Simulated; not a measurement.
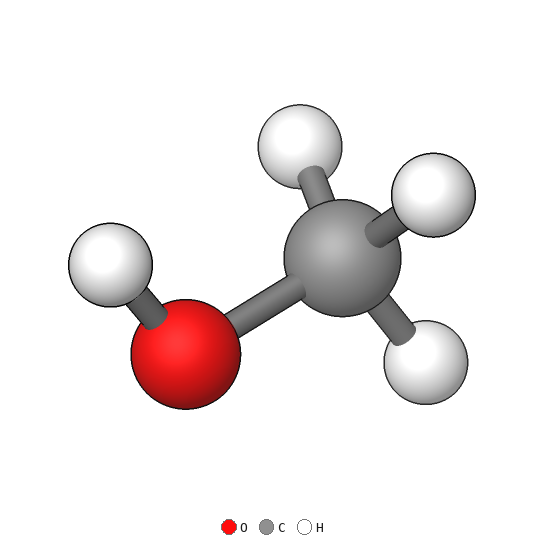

Ball-and-stick drawing of a structure. Every bond is drawn as one stick, whatever its order.

The computed structure is the end point of a PBE0-D4/def2-TZVP optimisation.

Describe the molecule.

Formula CH4O. The point group is Cs. Coordination: 1 O bent; 1 C tetrahedral.

More results for the same structure follow; atom numbers are the same in all pictures, views and colours differ.

**Geometry**

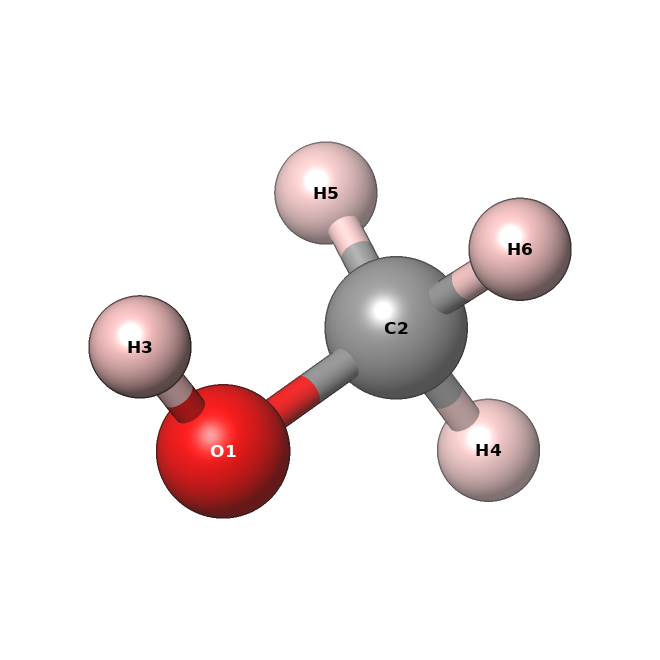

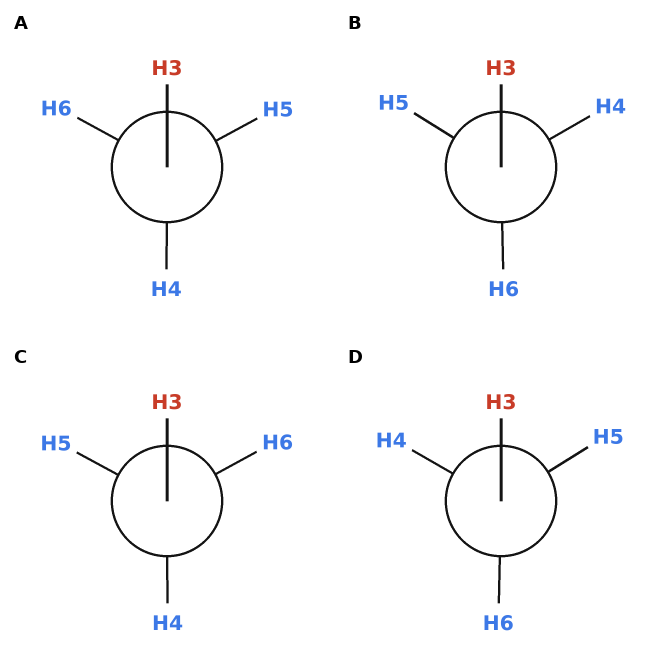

Distant atoms are faded towards the background colour. Bonds that would overlap in a projection are set slightly apart.

Question: Which Newman projection shows the view along O1–C2, with O1 in front?

Answer: C. The torsion angle H3–O1–C2–H4 is 180°, antiperiplanar (anti).

**Electronic properties**

Level of theory: RKS PBE0-D4/def2-TZVPP.

What does the calculation give?

- HOMO energy (Kohn–Sham orbital): −7.89 eV
- LUMO energy (Kohn–Sham orbital): 1.10 eV
- HOMO–LUMO gap: 8.99 eV

**Vibrations**

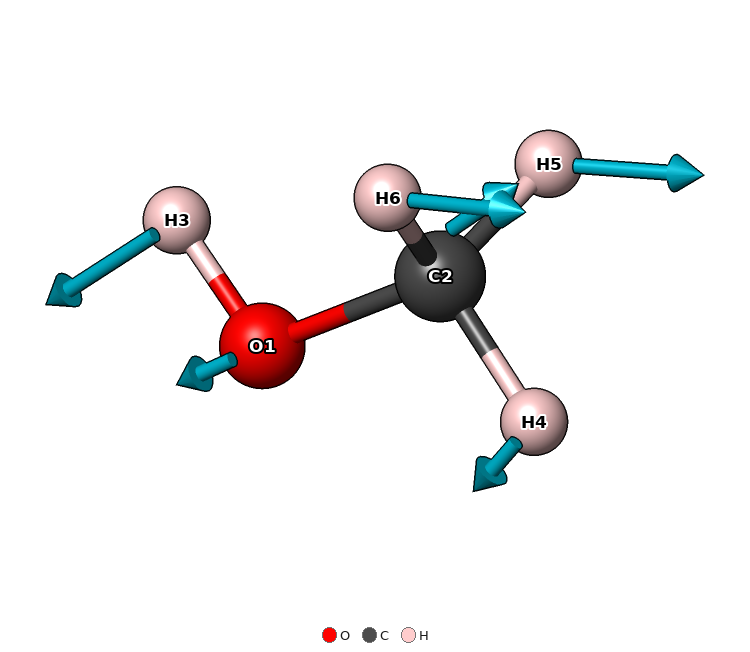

The arrows show one normal mode. Harmonic vibrations computed with RKS PBE0-D4/def2-TZVP at a stationary point of the same level.

Question: Estimate its harmonic wavenumber.

Answer: 1107 cm⁻¹; it is mode 3 of 12 counted from the lowest.

**Dipole moment**

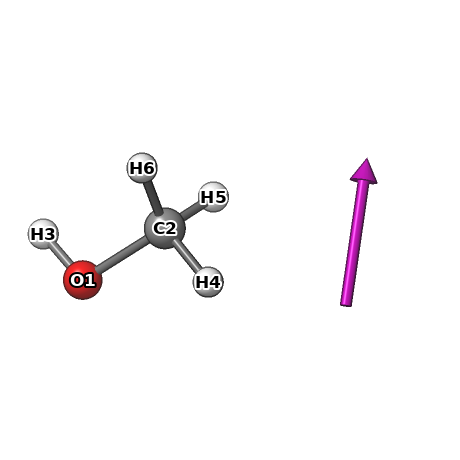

The arrow beside the molecule shows the direction of the dipole moment, from the negative to the positive end (its length means nothing). Method: RKS PBE0-D4/def2-TZVP.

Question: Estimate the dipole moment.

Answer: 1.67 D; it points from the side of O1, H4 to the side of H5, H6 (the outermost atoms at the two ends).

**Charges**

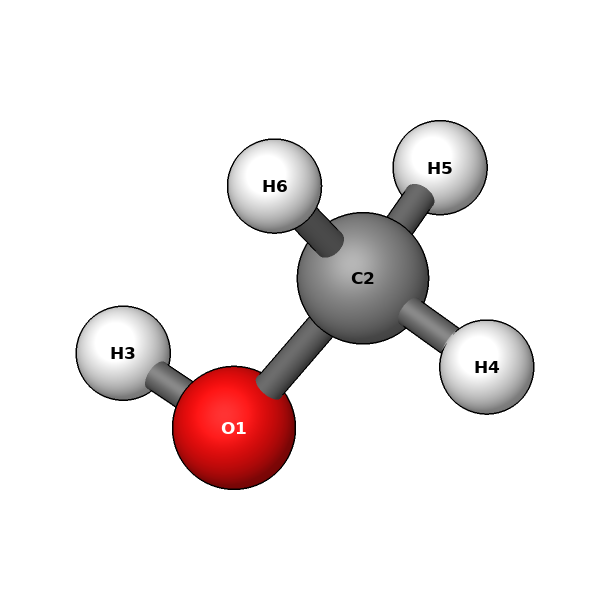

The questions are on Mulliken charges. Properties computed with RKS PBE0-D4/def2-TZVP.

Question: Which atom carries the highest charge (most positive or least negative)?

Answer: H3 (0.31 e).

Question: And the lowest?

Answer: O1 (−0.46 e).

Give the Mulliken charges atom by atom.

```json
{"atom": "O1", "value (e)": "−0.46"}
{"atom": "C2", "value (e)": "−0.19"}
{"atom": "H3", "value (e)": "0.31"}
{"atom": "H4", "value (e)": "0.13"}
{"atom": "H5", "value (e)": "0.11"}
{"atom": "H6", "value (e)": "0.11"}
```

Mulliken values depend strongly on the basis set and can even reverse the polarity of a bond.

Wall time of the runs with 6 atoms in the input: PBE0-D4/def2-TZVPP, 0.45 s; PBE0-D4/def2-TZVP relaxation, 2 s; PBE0-D4/def2-TZVP vibrational analysis, 10 s. They ran on 4 threads of Arm Neoverse V1. Launch command: `dft run in.yaml --threads 4 --pin off --events-out ev --progress --plain --max-ram 9574MiB`. The times give a sense of scale, and aren't a controlled comparison. The hosts were shared, and the program was a development build.
